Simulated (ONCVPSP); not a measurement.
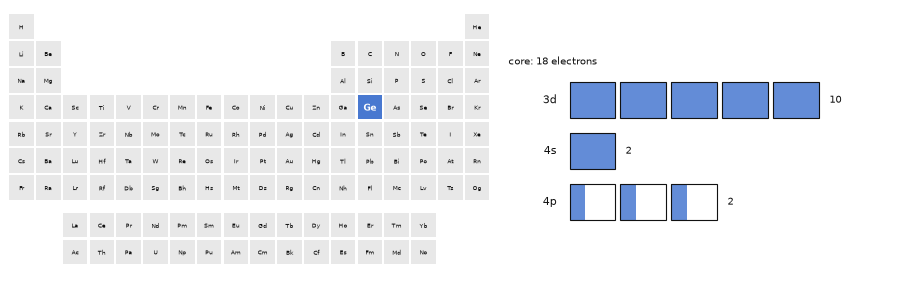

Left, the place of germanium in the periodic table; right, the valence shells of the reference configuration: a box for each of the 2l + 1 orbitals, shaded by the share of the shell that is filled, with the electron count at the right.

# Pseudopotential generation: Ge (part 1 of 2)

- system: germanium (Ge, Z = 32), core [Ar], reference valence 3d10 4s2 4p2, valence charge 14.
- method: ONCV potential, PBE, fully relativistic, made with ONCVPSP 4.0.1

### Input
```
# ATOM AND REFERENCE CONFIGURATION
# atsym  z   nc   nv     iexc    psfile
  Ge 32.00    5    3        4      upf
#
#   n    l    f
    1    0    2.00
    2    0    2.00
    2    1    6.00
    3    0    2.00
    3    1    6.00
    3    2   10.00
    4    0    2.00
    4    1    2.00
#
# PSEUDOPOTENTIAL AND OPTIMIZATION
# lmax
    2
#
#   l,   rc,      ep,       ncon, nbas, qcut
    0    2.10    0.00    4    7    5.30
    1    2.20    0.00    5   10    4.40
    2    0.75    0.00    3    7   24.70
#
# LOCAL POTENTIAL
# lloc, lpopt,  rc(5),   dvloc0
    4    2    0.55    6.00
#
# VANDERBILT-KLEINMAN-BYLANDER PROJECTORs
# l, nproj, debl
    0    2    2.90
    1    2    2.20
    2    2    3.70
#
# MODEL CORE CHARGE
# icmod, fcfact, rcfact
    3    2.25    1.30
#
# LOG DERIVATIVE ANALYSIS
# epsh1, epsh2, depsh
   -3.00    5.00    0.02
#
# OUTPUT GRID
# rlmax, drl
    6.00    0.01
#
# TEST CONFIGURATIONS
# ncnf
    4
# nvcnf
#   n    l    f
    3
    3    2   10.00
    4    0    2.00
    4    1    1.00
#
    3
    3    2   10.00
    4    0    2.00
    4    1    0.00
#
    3
    3    2   10.00
    4    0    1.00
    4    1    0.00
#
    3
    3    2    9.00
    4    0    2.00
    4    1    3.00
#
```

Launched with:
```bash
oncvpspr.x < Ge.dat > Ge.out
```

### Log (extracts)
```
ONCVPSP  (Optimized Norm-Conservinng Vanderbilt PSeudopotential)
relativistic version 4.0.1

#   n    l    f        energy (Ha)
    1    0    2.00    -4.0269500D+02
    2    0    2.00    -5.0391846D+01
    2    1    6.00    -4.3650050D+01    -4.4821355D+01
    3    0    2.00    -6.1898487D+00
    3    1    6.00    -4.1964749D+00    -4.3536227D+00
    3    2   10.00    -1.0682496D+00    -1.0897421D+00
    4    0    2.00    -4.3103540D-01
    4    1    2.00    -1.4091851D-01    -1.4778072D-01

Reference configufation results
  iterations    24
  all-electron total energy (Ha)   -2.09893258D+03

Begin loop to  construct optimized pseudo wave functions
and semi-local pseudopoentials for all angular momenta

   Wellstate for l =  0  n =  6 kap= -1
     eigenvalue =   2.4690
     asymptotic potential =   2.9690
     half-point radius =  3.5576

Calculating optimized projector #   1

 for l=   0

    Fraction of norm inside rc  0.552755
    Optimizing pswf for qcut=   5.31 a_B^-1,  ecut=  14.07 Ha
    Residual kinetic energy error=  2.56D-06 Ha

    Energy error per electron        Cutoff
         Ha          eV             Ha
         0.01000     0.27211        6.29
         0.00100     0.02721        8.98
         0.00010     0.00272       11.14
         0.00001     0.00027       13.22

Calculating optimized projector #   2

 for l=   0

    Fraction of norm inside rc  0.146435
    Optimizing pswf for qcut=   5.31 a_B^-1,  ecut=  14.07 Ha
    Residual kinetic energy error=  1.20D-04 Ha

    Energy error per electron        Cutoff
         Ha          eV             Ha
         0.01000     0.27211        8.34
         0.00100     0.02721       10.96
         0.00010     0.00272       14.68
         0.00001     0.00027       31.74

   Wellstate for l =  1  n =  6 kap= -2
     eigenvalue =   2.0591
     asymptotic potential =   2.5591
     half-point radius =  4.1500

Calculating optimized projector #   1

 for l=   1

    Fraction of norm inside rc  0.320875
    Optimizing pswf for qcut=   4.39 a_B^-1,  ecut=   9.65 Ha
    Residual kinetic energy error=  6.14D-05 Ha

    Energy error per electron        Cutoff
         Ha          eV             Ha
         0.01000     0.27211        1.81
         0.00100     0.02721        5.92
         0.00010     0.00272        9.13
         0.00001     0.00027       38.38

Calculating optimized projector #   2

 for l=   1

    Fraction of norm inside rc  0.141166
    Optimizing pswf for qcut=   4.39 a_B^-1,  ecut=   9.65 Ha
    Residual kinetic energy error=  7.13D-04 Ha

    Energy error per electron        Cutoff
         Ha          eV             Ha
         0.01000     0.27211        6.29
         0.00100     0.02721        9.26
         0.00010     0.00272       19.42
         0.00001     0.00027       49.26

   Wellstate for l =  1  n =  6 kap=  1
     eigenvalue =   2.0522

Calculating optimized projector #   1

 for l=   1

    Fraction of norm inside rc  0.337681
    Optimizing pswf for qcut=   4.39 a_B^-1,  ecut=   9.65 Ha
    Residual kinetic energy error=  6.81D-05 Ha

    Energy error per electron        Cutoff
         Ha          eV             Ha
         0.01000     0.27211        1.89
         0.00100     0.02721        5.87
         0.00010     0.00272        9.24
         0.00001     0.00027       41.47

Calculating optimized projector #   2

 for l=   1

    Fraction of norm inside rc  0.142344
    Optimizing pswf for qcut=   4.39 a_B^-1,  ecut=   9.65 Ha
    Residual kinetic energy error=  7.66D-04 Ha

    Energy error per electron        Cutoff
         Ha          eV             Ha
         0.01000     0.27211        6.23
         0.00100     0.02721        9.34
         0.00010     0.00272       20.17
         0.00001     0.00027       61.58

   Wellstate for l =  2  n =  5 kap= -3
     eigenvalue =   2.6318
     asymptotic potential =   3.1318
     half-point radius =  2.8041

Calculating optimized projector #   1

 for l=   2

    Fraction of norm inside rc  0.604468
    Optimizing pswf for qcut=  24.72 a_B^-1,  ecut= 305.63 Ha
    Residual kinetic energy error=  6.93D-09 Ha

    Energy error per electron        Cutoff
         Ha          eV             Ha
         0.01000     0.27211      161.84
         0.00100     0.02721      197.45
         0.00010     0.00272      226.51
         0.00001     0.00027      250.66

Calculating optimized projector #   2

 for l=   2

    Fraction of norm inside rc  0.042538
    Optimizing pswf for qcut=  24.72 a_B^-1,  ecut= 305.63 Ha
    Residual kinetic energy error=  2.29D-09 Ha

    Energy error per electron        Cutoff
         Ha          eV             Ha
         0.01000     0.27211      133.42
         0.00100     0.02721      175.23
         0.00010     0.00272      210.15
         0.00001     0.00027      238.89

   Wellstate for l =  2  n =  5 kap=  2
     eigenvalue =   2.6103

Calculating optimized projector #   1

 for l=   2

    Fraction of norm inside rc  0.609571
    Optimizing pswf for qcut=  24.72 a_B^-1,  ecut= 305.63 Ha
    Residual kinetic energy error=  7.04D-09 Ha

    Energy error per electron        Cutoff
         Ha          eV             Ha
         0.01000     0.27211      162.50
         0.00100     0.02721      198.02
         0.00010     0.00272      227.02
         0.00001     0.00027      251.13

Calculating optimized projector #   2

 for l=   2

    Fraction of norm inside rc  0.042307
    Optimizing pswf for qcut=  24.72 a_B^-1,  ecut= 305.63 Ha
    Residual kinetic energy error=  2.40D-09 Ha

    Energy error per electron        Cutoff
         Ha          eV             Ha
         0.01000     0.27211      133.94
         0.00100     0.02721      175.72
         0.00010     0.00272      210.59
         0.00001     0.00027      239.31

Construct Vanderbilt / Kleinmman-Bylander projectors

B matrix Hermiticity error, ll=  0  kap= -1
   1   2   -1.7210D-04

  Orthonormal projector coefficients  1.1291E+01  7.2638E-01

B matrix Hermiticity error, ll=  1  kap= -2
   1   2   -9.1017D-05

  Orthonormal projector coefficients  7.8257E+00  5.3984E-01

B matrix Hermiticity error, ll=  1  kap=  1
   1   2   -9.2820D-05

  Orthonormal projector coefficients  7.9453E+00  5.6107E-01

B matrix Hermiticity error, ll=  2  kap= -3
   1   2   -5.6471D-04

  Orthonormal projector coefficients -3.7304E+01 -8.0753E+00

B matrix Hermiticity error, ll=  2  kap=  2
   1   2   -5.7039D-04

  Orthonormal projector coefficients -3.7448E+01 -8.0871E+00

 Orthonormal scalar projector coefficients, l =  1
  7.8648E+00  5.4713E-01  4.9521E-04  7.3164E-05

 Orthonormal spin-orbit projector coefficients, l =  1
 -1.6325E-01  6.1954E-02  1.2422E-02 -4.9636E-03

 Orthonormal scalar projector coefficients, l =  2
 -3.7361E+01 -8.0800E+00 -1.0882E-05 -4.1534E-08

 Orthonormal spin-orbit projector coefficients, l =  2
  6.2268E-02  8.3894E-03 -8.3276E-03 -1.3939E-05

Model core correction analysis
  based on d2Exc/dn_idn_j

d2excae - all-electron derivatives

   -2.799783D-02   -4.854108D-03   -2.185079D-03
   -4.853878D-03   -2.609130D-02   -1.975612D-02
   -2.185015D-03   -1.975584D-02   -2.085291D-02

d2excps - pseudofunction derivatives with no core correction

   -5.388684D-02   -6.188491D-03   -2.606735D-03
   -6.187839D-03   -3.304084D-02   -2.491224D-02
   -2.606548D-03   -2.491133D-02   -2.640697D-02

rms 2nd derivative error    9.466105E-03

rmatch, rhocmatch    0.7372   19.0766

Teter function model core charge with specified parameters

d2excps - pseudofunction derivatives with core correction

   -4.560716D-02   -6.053645D-03   -2.551537D-03
   -6.053065D-03   -3.283406D-02   -2.483126D-02
   -2.551351D-03   -2.483029D-02   -2.637490D-02

rms 2nd derivative error    6.997603E-03

Pseudoatom total energy  -93.735333

Diagnostic tests using Vanderbilt-Kleinman-Bylander pseudopotentials
  relativistic with J = L +/- 1/2 projectors

   l  kap   rcore       rmatch      e in        delta e    norm test   slope test

   0  -1   2.1000709   2.1638337  -0.4310354  -0.0000016   1.0000331   1.0000422
   0  -1   2.1000709   2.1638337   2.4689646   0.0000391   1.0001634   1.0001634

   1  -2   2.2030168   2.2699052  -0.1409185  -0.0000010   1.0000121   1.0001029
   1   1   2.2030168   2.2699052  -0.1477807   0.0000012   1.0000150   0.9999933
   1  -2   2.2030168   2.2699052   2.0590815   0.0000119   1.0003821   1.0003821
   1   1   2.2030168   2.2699052   2.0495239   0.0000138   1.0003114   1.0003114

   2  -3   0.7505529   0.7733413  -1.0682496  -0.0001337   1.0002140   1.0003142
   2   2   0.7505529   0.7733413  -1.0897421   0.0001137   1.0002475   1.0000883
   2  -3   0.7505529   0.7733413   2.6317504  -0.0000970   1.0006119   1.0006119
   2   2   0.7505529   0.7733413   2.6291977  -0.0000931   1.0006154   1.0006154

Diagnostic tests using Vanderbilt-Kleinman-Bylander pseudopotentials
  relativistic with scalar and spin-orbit non-local projectors

   l  kap   rcore       rmatch      e in        delta e    norm test   slope test

   0  -1   2.1000709   2.1638337  -0.4310354  -0.0000016   1.0000331   1.0000422
   0  -1   2.1000709   2.1638337   2.4689646   0.0000391   1.0001634   1.0001634

   1  -2   2.2030168   2.2699052  -0.1409185  -0.0000360   0.9999479   0.9946469
   1   1   2.2030168   2.2699052  -0.1477807  -0.0000353   0.9999551   0.9972927
   1  -2   2.2030168   2.2699052   2.0590815   0.0000057   1.0003683   1.0003683
   1   1   2.2030168   2.2699052   2.0495239   0.0000093   1.0002999   1.0002999

   2  -3   0.7505529   0.7733413  -1.0682496  -0.0001306   1.0002141   1.0003168
   2   2   0.7505529   0.7733413  -1.0897421   0.0001166   1.0002477   1.0000907
   2  -3   0.7505529   0.7733413   2.6317504  -0.0000938   1.0006122   1.0006122
   2   2   0.7505529   0.7733413   2.6291977  -0.0000904   1.0006157   1.0006157

Ghost test for J = L + 1/2

 Testing for bound ghosts
   n   l    E NL Schr. Eq   E Basis Diag.   E Cutoff

       0                       -5.508447     42.50  WARNING - GHOST(-)
   1   0       -0.431037       -0.430135     42.50

   2   1       -0.140919       -0.133100    102.70

   3   2       -1.068383       -1.043079    457.60

 Testing for highly-localized positive-energy ghosts
       l    <radius>/rc     E Basis Diag.   E Cutoff

       1        0.232295        2.518145    102.70  WARNING - GHOST(+)

Ghost test for J = L - 1/2

 Testing for bound ghosts
   n   l    E NL Schr. Eq   E Basis Diag.   E Cutoff

       0                       -5.508447     42.50  WARNING - GHOST(-)
   1   0       -0.431037       -0.430135     42.50

   2   1       -0.147779       -0.140701    102.70

   3   2       -1.089628       -1.065268    457.60

 Testing for highly-localized positive-energy ghosts
       l    <radius>/rc     E Basis Diag.   E Cutoff

       1        0.243953        2.711495    102.70  WARNING - GHOST(+)

Test configuration 0

   n   l kap    f        eae           eps        diff
   1   0  -1  2.0000 -402.69500252
   2   0  -1  2.0000  -50.39184599
   2   1  -2  4.0000  -43.65005038
   2   1   1  2.0000  -44.82135545
   3   0  -1  2.0000   -6.18984873
   3   1  -2  4.0000   -4.19647487
   3   1   1  2.0000   -4.35362269
   3   2  -3  6.0000   -1.06824963   -1.06838338   -1.34E-04
   3   2   2  4.0000   -1.08974208   -1.08962839    1.14E-04
   4   0  -1  2.0000   -0.43103540   -0.43103702   -1.62E-06
   4   1  -2  1.3333   -0.14091851   -0.14091947   -9.58E-07
   4   1   1  0.6667   -0.14778072   -0.14777949    1.23E-06

    Total energies and differences
      AE_ref= -2.09893258E+03  AE_tst= -2.09893258E+03  dif=  0.00E+00
      PS_ref= -9.37353334E+01  PS_tst= -9.37353334E+01  dif= -3.27E-13
      PSP excitation error=  3.27E-13

Test configuration 1

   n   l kap    f        eae           eps        diff
   1   0  -1  2.0000 -403.02989821
   2   0  -1  2.0000  -50.72401824
   2   1  -2  4.0000  -43.98255626
   2   1   1  2.0000  -45.15390566
   3   0  -1  2.0000   -6.52154486
   3   1  -2  4.0000   -4.52820192
   3   1   1  2.0000   -4.68534547
   3   2  -3  6.0000   -1.39927099   -1.39788002    1.39E-03
   3   2   2  4.0000   -1.42079367   -1.41913876    1.65E-03
   4   0  -1  2.0000   -0.72969703   -0.72970786   -1.08E-05
   4   1  -2  0.6667   -0.41020880   -0.41021507   -6.27E-06
   4   1   1  0.3333   -0.41916275   -0.41916486   -2.12E-06

    Total energies and differences
      AE_ref= -2.09893258E+03  AE_tst= -2.09865893E+03  dif=  2.74E-01
      PS_ref= -9.37353334E+01  PS_tst= -9.34616787E+01  dif=  2.74E-01
      PSP excitation error= -3.12E-06

Test configuration 2

   n   l kap    f        eae           eps        diff
   1   0  -1  2.0000 -403.43890911
   2   0  -1  2.0000  -51.12672019
   2   1  -2  4.0000  -44.38598360
   2   1   1  2.0000  -45.55743236
   3   0  -1  2.0000   -6.92308166
   3   1  -2  4.0000   -4.92969802
   3   1   1  2.0000   -5.08685482
   3   2  -3  6.0000   -1.79891285   -1.79432891    4.58E-03
   3   2   2  4.0000   -1.82050702   -1.81562351    4.88E-03
   4   0  -1  2.0000   -1.07478397   -1.07462944    1.55E-04
   4   1  -2  0.0000   -0.72415412   -0.72415412    0.00E+00
   4   1   1  0.0000   -0.73539705   -0.73539705    0.00E+00

    Total energies and differences
      AE_ref= -2.09893258E+03  AE_tst= -2.09809143E+03  dif=  8.41E-01
      PS_ref= -9.37353334E+01  PS_tst= -9.28942188E+01  dif=  8.41E-01
      PSP excitation error=  3.58E-05

Test configuration 3

   n   l kap    f        eae           eps        diff
   1   0  -1  2.0000 -403.96842999
   2   0  -1  2.0000  -51.64325114
   2   1  -2  4.0000  -44.90355644
   2   1   1  2.0000  -46.07517394
   3   0  -1  2.0000   -7.43962006
   3   1  -2  4.0000   -5.44570828
   3   1   1  2.0000   -5.60294639
   3   2  -3  6.0000   -2.30964673   -2.29863109    1.10E-02
   3   2   2  4.0000   -2.33141579   -2.32003550    1.14E-02
   4   0  -1  1.0000   -1.48653420   -1.48474657    1.79E-03
   4   1  -2  0.0000   -1.10028663   -1.10028663    0.00E+00
   4   1   1  0.0000   -1.11433463   -1.11433463    0.00E+00

    Total energies and differences
      AE_ref= -2.09893258E+03  AE_tst= -2.09681287E+03  dif=  2.12E+00
      PS_ref= -9.37353334E+01  PS_tst= -9.16164194E+01  dif=  2.12E+00
      PSP excitation error=  8.00E-04

Test configuration 4

   n   l kap    f        eae           eps        diff
   1   0  -1  2.0000 -403.12214646
   2   0  -1  2.0000  -50.86296638
   2   1  -2  4.0000  -44.11753620
   2   1   1  2.0000  -45.28832996
   3   0  -1  2.0000   -6.58116408
   3   1  -2  4.0000   -4.57799826
   3   1   1  2.0000   -4.73859866
   3   2  -3  5.4000   -1.42796016   -1.46335493   -3.54E-02
   3   2   2  3.6000   -1.45089743   -1.48629825   -3.54E-02
   4   0  -1  2.0000   -0.51563591   -0.51364030    2.00E-03
   4   1  -2  2.0000   -0.18688090   -0.18579128    1.09E-03
   4   1   1  1.0000   -0.19603719   -0.19522345    8.14E-04

    Total energies and differences
      AE_ref= -2.09893258E+03  AE_tst= -2.09784406E+03  dif=  1.09E+00
      PS_ref= -9.37353334E+01  PS_tst= -9.26301093E+01  dif=  1.11E+00
      PSP excitation error= -1.67E-02
```

(Continued in part 2.) Outcome of the run: generated, with a ghost state.

The ONCVPSP run behind this took 7.4 s on one thread (processor not recorded).
